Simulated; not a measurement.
**NaAl₁₉ (slab): density, localisation and related maps**

```yaml
crystal:
  lattice:
    - [2.86378, 2.86378, 0.00000]
    - [-2.86378, 2.86378, 0.00000]
    - [0.00000, 0.00000, 56.45000]
  atoms:
    - { symbol: Al, position: [0.00000, 0.00000, 0.18772] }
    - { symbol: Al, position: [0.50000, 0.50000, 0.18772] }
    - { symbol: Al, position: [0.50000, 0.00000, 0.22239] }
    - { symbol: Al, position: [0.00000, 0.50000, 0.22234] }
    - { symbol: Al, position: [0.50000, 0.50000, 0.25717] }
    - { symbol: Al, position: [0.00000, 0.00000, 0.25717] }
    - { symbol: Al, position: [0.50000, 0.00000, 0.29196] }
    - { symbol: Al, position: [0.00000, 0.50000, 0.29196] }
    - { symbol: Al, position: [0.50000, 0.50000, 0.32657] }
    - { symbol: Al, position: [0.00000, 0.00000, 0.32657] }
    - { symbol: Al, position: [0.50000, 0.00000, 0.36133] }
    - { symbol: Al, position: [0.00000, 0.50000, 0.36134] }
    - { symbol: Al, position: [0.00000, 0.00000, 0.39599] }
    - { symbol: Al, position: [0.50000, 0.50000, 0.39599] }
    - { symbol: Al, position: [0.50000, 0.00000, 0.43063] }
    - { symbol: Al, position: [0.00000, 0.50000, 0.43063] }
    - { symbol: Al, position: [0.50000, 0.50000, 0.46534] }
    - { symbol: Al, position: [0.00000, 0.00000, 0.46534] }
    - { symbol: Al, position: [0.50000, 0.00000, 0.50000] }
    - { symbol: Al, position: [0.00000, 0.50000, 0.50000] }
    - { symbol: Al, position: [0.00000, 0.00000, 0.53466] }
    - { symbol: Al, position: [0.50000, 0.50000, 0.53466] }
    - { symbol: Al, position: [0.50000, 0.00000, 0.56937] }
    - { symbol: Al, position: [0.00000, 0.50000, 0.56937] }
    - { symbol: Al, position: [0.00000, 0.00000, 0.60401] }
    - { symbol: Al, position: [0.50000, 0.50000, 0.60401] }
    - { symbol: Al, position: [0.50000, 0.00000, 0.63867] }
    - { symbol: Al, position: [0.00000, 0.50000, 0.63866] }
    - { symbol: Al, position: [0.50000, 0.50000, 0.67343] }
    - { symbol: Al, position: [0.00000, 0.00000, 0.67343] }
    - { symbol: Al, position: [0.50000, 0.00000, 0.70804] }
    - { symbol: Al, position: [0.00000, 0.50000, 0.70804] }
    - { symbol: Al, position: [0.50000, 0.50000, 0.74283] }
    - { symbol: Al, position: [0.00000, 0.00000, 0.74283] }
    - { symbol: Al, position: [0.50000, 0.00000, 0.77761] }
    - { symbol: Al, position: [0.00000, 0.50000, 0.77766] }
    - { symbol: Al, position: [0.00000, 0.00000, 0.81228] }
    - { symbol: Al, position: [0.50000, 0.50000, 0.81228] }
    - { symbol: Na, position: [0.50000, 0.00000, 0.85446] }
    - { symbol: Na, position: [0.50000, 0.00000, 0.14554] }
```

Level of theory: DFT LDA, scalar-relativistic, plane waves, PAW.

Core electrons are frozen (PAW), and the valence fields are smoothed inside the atomic spheres.

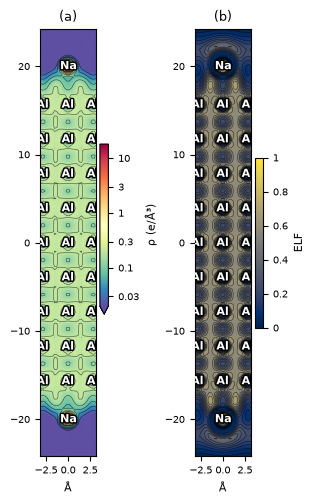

Figure 1. (a) valence charge density (pseudo); (b) electron localisation function on the (110) plane of the calculation cell, a cut from vacuum to vacuum.

What does the map show?

Answer. The section cuts through Al and Na sites.
Al–Al (2.86 Å): ρ is about 0.2 e/Å³ halfway; the ELF peaks at about 0.60 between the atoms.
The density dies away to nearly zero in the vacuum.
The features right at Na lie inside the PAW spheres, where the map follows smoothed inner orbitals and isn't to be read closely.

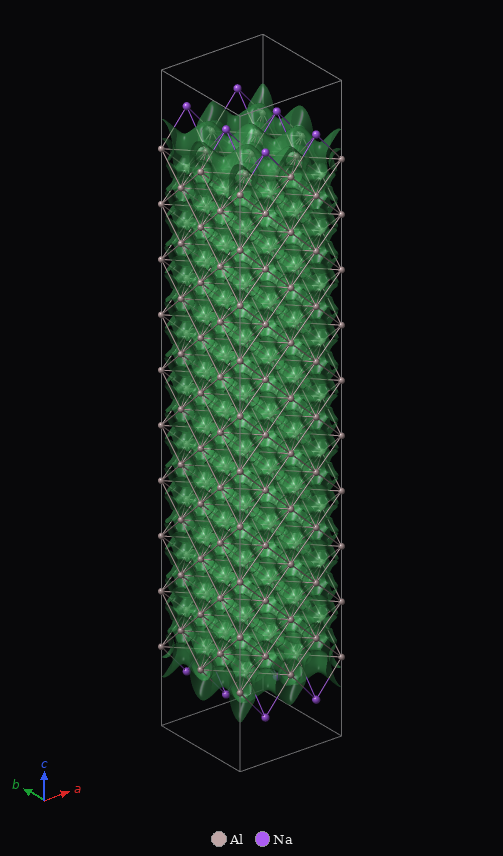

Figure 2. Isosurface of the ELF at 0.55 (green), seen at an oblique angle. Only the valence region is drawn (cores and ρ < 0.01 e/Å³ removed). Sticks mark near contacts.

Where are the electrons localised?

Answer. The ELF exceeds this value in sheets that run through the cell in two directions, counted in one cell of 40 atoms. Counts are for one cell; the picture repeats the cell along the surface.


Al–Al (2.81 Å): the ELF peaks at about 0.65 between the atoms. Na–Al (3.13 Å): the ELF peaks at about 0.80 in the valence shell of Al, 1.1 Å from its nucleus, and is about 0.55 at the midpoint.

Metal or insulator at this level of theory?

Answer. It is metallic or semimetallic at this level of theory: no gap opens.

The LDA relaxation behind this (40 atoms in its input) took 2.8 min on 8 threads of AMD EPYC 9R14 (Zen 4), with a peak memory of 5.6 GiB. Command: `dft run input.yaml --threads 8 --pin off --max-ram 20480MiB --backend cpu --events-out ev --progress --plain --runs-dir out`. The host was shared, and the program was a development build.
